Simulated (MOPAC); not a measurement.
# C3H3FO (SMILES O=C=CCF): levels of theory compared

We compute a comparison of 6 runs (PM3, PM6, PM6-D3H4X, PM6-DH2, PM7, RM1) of C3H3FO. 

The results are computed with MOPAC 23.2.5.

**1. The molecule**

C3H3FO: 8 atoms, total charge 0, spin state singlet. SMILES: `O=C=CCF`. Geometry: relaxed at GFN2-xTB. This is one conformer, not always the lowest.

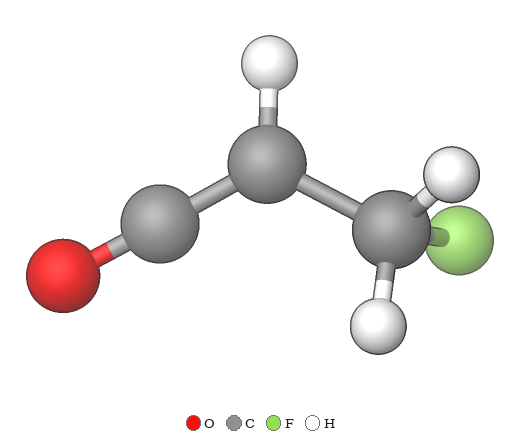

The structure, seen from a chosen angle (oxygen red, carbon grey, fluorine green, hydrogen white).

**2. Energy and forces at PM3 (run 1)**

Contents of job.mop:

```
DISP BONDS GRADIENTS 1SCF PM3 AUX(PRECISION=6) T=10M THREADS=1
C3H3FO gradient

O      0.811990 +1    -1.698580 +1     1.853080 +1
C      0.605820 +1    -0.774160 +1     1.185190 +1
C      0.434870 +1     0.249020 +1     0.407760 +1
C     -0.424020 +1     0.221290 +1    -0.818990 +1
F     -1.663030 +1     0.776380 +1    -0.564930 +1
H      0.824450 +1     1.204290 +1     0.718920 +1
H      0.017650 +1     0.822470 +1    -1.619800 +1
H     -0.607720 +1    -0.800710 +1    -1.161230 +1
```

Run with:

```sh
$ mopac job.mop
```

job.out:

```text
MOPAC v23.2.5
PM3 CALCULATION RESULTS
[...]
           Empirical Formula: C3 H3 O F  =     8 atoms
      MOLECULAR POINT GROUP   :   C1
[...]
     SCF FIELD WAS ACHIEVED
[...]
                              SUM =        -56.99261 KCAL/MOL = FINAL HEAT OF FORMATION
          TOTAL ENERGY            =      -1134.65194 EV
          ELECTRONIC ENERGY       =      -3009.00991 EV
          CORE-CORE REPULSION     =       1874.35797 EV
          COSMO AREA              =        104.77 SQUARE ANGSTROMS
          COSMO VOLUME            =         87.03 CUBIC ANGSTROMS
          GRADIENT NORM           =         66.88298          =       23.64671 PER ATOM
          IONIZATION POTENTIAL    =          9.754568 EV
          HOMO LUMO ENERGIES (EV) =         -9.755  0.060
          NO. OF FILLED LEVELS    =         14
          MOLECULAR WEIGHT        =         74.0545         POINT GROUP:  C1
[...]
                             CARTESIAN COORDINATES
   1    O        0.811990000    -1.698580000     1.853080000
   2    C        0.605820000    -0.774160000     1.185190000
   3    C        0.434870000     0.249020000     0.407760000
   4    C       -0.424020000     0.221290000    -0.818990000
   5    F       -1.663030000     0.776380000    -0.564930000
   6    H        0.824450000     1.204290000     0.718920000
   7    H        0.017650000     0.822470000    -1.619800000
   8    H       -0.607720000    -0.800710000    -1.161230000
           Empirical Formula: C3 H3 O F  =     8 atoms
      MOLECULAR POINT GROUP   :   C1
[...]
              NET ATOMIC CHARGES AND DIPOLE CONTRIBUTIONS
  ATOM NO.   TYPE          CHARGE      No. of ELECS.   s-Pop       p-Pop
    1          O          -0.159925        6.1599     1.83474     4.32518
    2          C           0.358298        3.6417     1.19387     2.44784
    3          C          -0.461879        4.4619     1.16849     3.29339
    4          C           0.178979        3.8210     1.12345     2.69757
    5          F          -0.168352        7.1684     1.79575     5.37260
    6          H           0.164902        0.8351     0.83510
    7          H           0.050351        0.9496     0.94965
    8          H           0.037627        0.9624     0.96237
 DIPOLE           X         Y         Z       TOTAL
 POINT-CHG.     0.982    -0.010    -0.568     1.134
 HYBRID         0.226    -0.056     0.176     0.292
 SUM            1.208    -0.065    -0.392     1.272
[...]
 * JOB ENDED NORMALLY *
[...]
```

It took 0.04 s on 1 thread of Arm Neoverse N1, shared host.

**3. Energy and forces at PM6 (run 2)**

Contents of calc.mop:

```
PM6 1SCF BONDS GRADIENTS DISP AUX(PRECISION=6) THREADS=1
C3H3FO, PM6

O      0.811990 1    -1.698580 1     1.853080 1
C      0.605820 1    -0.774160 1     1.185190 1
C      0.434870 1     0.249020 1     0.407760 1
C     -0.424020 1     0.221290 1    -0.818990 1
F     -1.663030 1     0.776380 1    -0.564930 1
H      0.824450 1     1.204290 1     0.718920 1
H      0.017650 1     0.822470 1    -1.619800 1
H     -0.607720 1    -0.800710 1    -1.161230 1
```

Run with:

```sh
$ mopac calc.mop
```

calc.out:

```text
MOPAC v23.2.5
PM6 CALCULATION RESULTS
[...]
           Empirical Formula: C3 H3 O F  =     8 atoms
      MOLECULAR POINT GROUP   :   C1
[...]
     SCF FIELD WAS ACHIEVED
[...]
     *    WARNING - An energy term is incorrect or missing!
     *    FINAL HEAT OF FORMATION     =    -64.73721 KCAL/MOL
     *    SUM OF CONTRIBUTIONS TO HoF =    -67.67605 KCAL/MOL
     *                     DIFFERENCE =      2.93884 KCAL/MOL
          TOTAL ENERGY            =      -1169.97654 EV
          ELECTRONIC ENERGY       =      -3090.22374 EV
          CORE-CORE REPULSION     =       1920.24720 EV
          COSMO AREA              =        104.77 SQUARE ANGSTROMS
          COSMO VOLUME            =         87.03 CUBIC ANGSTROMS
          GRADIENT NORM           =        284.69648          =       100.65541 PER ATOM
          IONIZATION POTENTIAL    =         10.014624 EV
          HOMO LUMO ENERGIES (EV) =        -10.015 -0.314
          NO. OF FILLED LEVELS    =         14
          MOLECULAR WEIGHT        =         74.0545         POINT GROUP:  C1
[...]
                             CARTESIAN COORDINATES
   1    O        0.811990000    -1.698580000     1.853080000
   2    C        0.605820000    -0.774160000     1.185190000
   3    C        0.434870000     0.249020000     0.407760000
   4    C       -0.424020000     0.221290000    -0.818990000
   5    F       -1.663030000     0.776380000    -0.564930000
   6    H        0.824450000     1.204290000     0.718920000
   7    H        0.017650000     0.822470000    -1.619800000
   8    H       -0.607720000    -0.800710000    -1.161230000
           Empirical Formula: C3 H3 O F  =     8 atoms
      MOLECULAR POINT GROUP   :   C1
[...]
              NET ATOMIC CHARGES AND DIPOLE CONTRIBUTIONS
  ATOM NO.   TYPE          CHARGE      No. of ELECS.   s-Pop       p-Pop
    1          O          -0.277304        6.2773     1.83820     4.43910
    2          C           0.569577        3.4304     1.10678     2.32365
    3          C          -0.632164        4.6322     1.08498     3.54719
    4          C           0.062874        3.9371     1.09793     2.83920
    5          F          -0.204620        7.2046     1.97362     5.23100
    6          H           0.233151        0.7668     0.76685
    7          H           0.131619        0.8684     0.86838
    8          H           0.116867        0.8831     0.88313
 DIPOLE           X         Y         Z       TOTAL
 POINT-CHG.     1.355     0.111    -1.027     1.704
 HYBRID        -0.088    -0.279     0.561     0.633
 SUM            1.267    -0.168    -0.465     1.361
[...]
 * JOB ENDED NORMALLY *
[...]
```

Run time: 0.04 s. Hardware: 1 thread of Arm Neoverse N1, shared host.

Runs 3 to 4 aren't shown in full; the table further down has their settings and results.

**4. Energy and forces at PM7 (run 5)**

Contents of job.mop:

```
PM7 1SCF DISP GRADIENTS BONDS AUX(PRECISION=9) THREADS=1
C3H3FO, PM7

O 0.811990 1 -1.698580 1 1.853080 1
C 0.605820 1 -0.774160 1 1.185190 1
C 0.434870 1 0.249020 1 0.407760 1
C -0.424020 1 0.221290 1 -0.818990 1
F -1.663030 1 0.776380 1 -0.564930 1
H 0.824450 1 1.204290 1 0.718920 1
H 0.017650 1 0.822470 1 -1.619800 1
H -0.607720 1 -0.800710 1 -1.161230 1
```

Run with:

```sh
$ mopac job.mop
```

job.out:

```text
MOPAC v23.2.5
PM7 CALCULATION RESULTS
[...]
           Empirical Formula: C3 H3 O F  =     8 atoms
      MOLECULAR POINT GROUP   :   C1
[...]
     SCF FIELD WAS ACHIEVED
[...]
     *    WARNING - An energy term is incorrect or missing!
     *    FINAL HEAT OF FORMATION     =    -60.19786 KCAL/MOL
     *    SUM OF CONTRIBUTIONS TO HoF =    -63.13670 KCAL/MOL
     *                     DIFFERENCE =      2.93884 KCAL/MOL
          TOTAL ENERGY            =      -1169.04804 EV
          ELECTRONIC ENERGY       =      -3095.34299 EV
          CORE-CORE REPULSION     =       1926.29495 EV
          COSMO AREA              =        104.77 SQUARE ANGSTROMS
          COSMO VOLUME            =         87.03 CUBIC ANGSTROMS
          GRADIENT NORM           =        294.95522          =       104.28242 PER ATOM
          IONIZATION POTENTIAL    =         10.089558 EV
          HOMO LUMO ENERGIES (EV) =        -10.090 -0.206
          NO. OF FILLED LEVELS    =         14
          MOLECULAR WEIGHT        =         74.0545         POINT GROUP:  C1
[...]
                             CARTESIAN COORDINATES
   1    O        0.811990000    -1.698580000     1.853080000
   2    C        0.605820000    -0.774160000     1.185190000
   3    C        0.434870000     0.249020000     0.407760000
   4    C       -0.424020000     0.221290000    -0.818990000
   5    F       -1.663030000     0.776380000    -0.564930000
   6    H        0.824450000     1.204290000     0.718920000
   7    H        0.017650000     0.822470000    -1.619800000
   8    H       -0.607720000    -0.800710000    -1.161230000
           Empirical Formula: C3 H3 O F  =     8 atoms
      MOLECULAR POINT GROUP   :   C1
[...]
              NET ATOMIC CHARGES AND DIPOLE CONTRIBUTIONS
  ATOM NO.   TYPE          CHARGE      No. of ELECS.   s-Pop       p-Pop
    1          O          -0.259821        6.2598     1.86770     4.39212
    2          C           0.520065        3.4799     1.13783     2.34210
    3          C          -0.555175        4.5552     1.04352     3.51165
    4          C           0.035091        3.9649     1.08535     2.87956
    5          F          -0.222392        7.2224     1.97250     5.24989
    6          H           0.216073        0.7839     0.78393
    7          H           0.139363        0.8606     0.86064
    8          H           0.126797        0.8732     0.87320
 DIPOLE           X         Y         Z       TOTAL
 POINT-CHG.     1.543     0.043    -1.019     1.849
 HYBRID        -0.122    -0.328     0.595     0.691
 SUM            1.421    -0.285    -0.424     1.510
[...]
 * JOB ENDED NORMALLY *
[...]
```

It took 0.04 s on 1 thread of Arm Neoverse N1, shared host.

**5. Energy and gradient at RM1 (run 6)**

Contents of job.mop:

```
RM1 GRADIENTS 1SCF DISP BONDS AUX(PRECISION=6) T=10M THREADS=1
RM1 gradient

O      0.811990 1    -1.698580 1     1.853080 1
C      0.605820 1    -0.774160 1     1.185190 1
C      0.434870 1     0.249020 1     0.407760 1
C     -0.424020 1     0.221290 1    -0.818990 1
F     -1.663030 1     0.776380 1    -0.564930 1
H      0.824450 1     1.204290 1     0.718920 1
H      0.017650 1     0.822470 1    -1.619800 1
H     -0.607720 1    -0.800710 1    -1.161230 1
```

Run with:

```sh
$ mopac job.mop
```

job.out:

```text
MOPAC v23.2.5
RM1 CALCULATION RESULTS
[...]
           Empirical Formula: C3 H3 O F  =     8 atoms
      MOLECULAR POINT GROUP   :   C1
[...]
     SCF FIELD WAS ACHIEVED
[...]
                              SUM =        -56.17028 KCAL/MOL = FINAL HEAT OF FORMATION
          TOTAL ENERGY            =      -1220.96731 EV
          ELECTRONIC ENERGY       =      -3170.93463 EV
          CORE-CORE REPULSION     =       1949.96732 EV
          COSMO AREA              =        104.77 SQUARE ANGSTROMS
          COSMO VOLUME            =         87.03 CUBIC ANGSTROMS
          GRADIENT NORM           =         69.01840          =       24.40169 PER ATOM
          IONIZATION POTENTIAL    =          9.777681 EV
          HOMO LUMO ENERGIES (EV) =         -9.778  0.248
          NO. OF FILLED LEVELS    =         14
          MOLECULAR WEIGHT        =         74.0545         POINT GROUP:  C1
[...]
                             CARTESIAN COORDINATES
   1    O        0.811990000    -1.698580000     1.853080000
   2    C        0.605820000    -0.774160000     1.185190000
   3    C        0.434870000     0.249020000     0.407760000
   4    C       -0.424020000     0.221290000    -0.818990000
   5    F       -1.663030000     0.776380000    -0.564930000
   6    H        0.824450000     1.204290000     0.718920000
   7    H        0.017650000     0.822470000    -1.619800000
   8    H       -0.607720000    -0.800710000    -1.161230000
           Empirical Formula: C3 H3 O F  =     8 atoms
      MOLECULAR POINT GROUP   :   C1
[...]
              NET ATOMIC CHARGES AND DIPOLE CONTRIBUTIONS
  ATOM NO.   TYPE          CHARGE      No. of ELECS.   s-Pop       p-Pop
    1          O          -0.159335        6.1593     1.89042     4.26892
    2          C           0.368686        3.6313     1.20368     2.42763
    3          C          -0.499482        4.4995     1.16616     3.33332
    4          C           0.239695        3.7603     1.13843     2.62187
    5          F          -0.242029        7.2420     1.92575     5.31628
    6          H           0.181051        0.8189     0.81895
    7          H           0.063323        0.9367     0.93668
    8          H           0.048091        0.9519     0.95191
 DIPOLE           X         Y         Z       TOTAL
 POINT-CHG.     1.435    -0.204    -0.720     1.618
 HYBRID        -0.060     0.076     0.243     0.261
 SUM            1.375    -0.128    -0.477     1.461
[...]
 * JOB ENDED NORMALLY *
[...]
```

It took 0.04 s on 1 thread of Arm Neoverse N1, shared host.

**6. All runs side by side**

```csv
run,level,task,precise,keywords,partner,heat of formation (kcal/mol),dipole moment (D),HOMO energy (eV),LUMO energy (eV),wall time
1,PM3,gradient,no,BONDS DISP,base,-56.99,1.27,-9.76,0.06,0.04 s
2,PM6,gradient,no,BONDS DISP,base,-64.74,1.36,-10.02,-0.31,0.04 s
3,PM6-D3H4X (COSMO acetone),energy,yes,DISP PRECISE,base,-67.64,1.63,-9.97,-0.11,0.04 s
4,PM6-DH2 (COSMO acetone),energy,yes,DISP PRECISE,other method,-69.17,1.63,-9.97,-0.11,0.04 s
5,PM7,gradient,no,BONDS DISP,base,-60.20,1.51,-10.09,-0.21,0.04 s
6,RM1,gradient,no,BONDS DISP,base,-56.17,1.46,-9.78,0.25,0.04 s
```

**7. Results**

```
                                        quantity           value
                             run 6: total energy    -44.86972 Eh
                            run 6: dipole moment          1.46 D
                              run 6: HOMO energy        -9.78 eV
                              run 6: LUMO energy         0.25 eV
                            run 6: HOMO–LUMO gap        10.03 eV
run 6: heat of formation at this unrelaxed shape  -56.2 kcal/mol
                 run 6: largest force on an atom      1.944 eV/Å
```

**Reading.** The dipole moment runs from 1.27 D (PM3) to 1.63 D (PM6-D3H4X). The two ends differ in method and solvent. The HOMO–LUMO gap runs from 9.70 eV (PM6) to 10.03 eV (RM1). All runs together took 0.24 s, the longest 0.04 s.
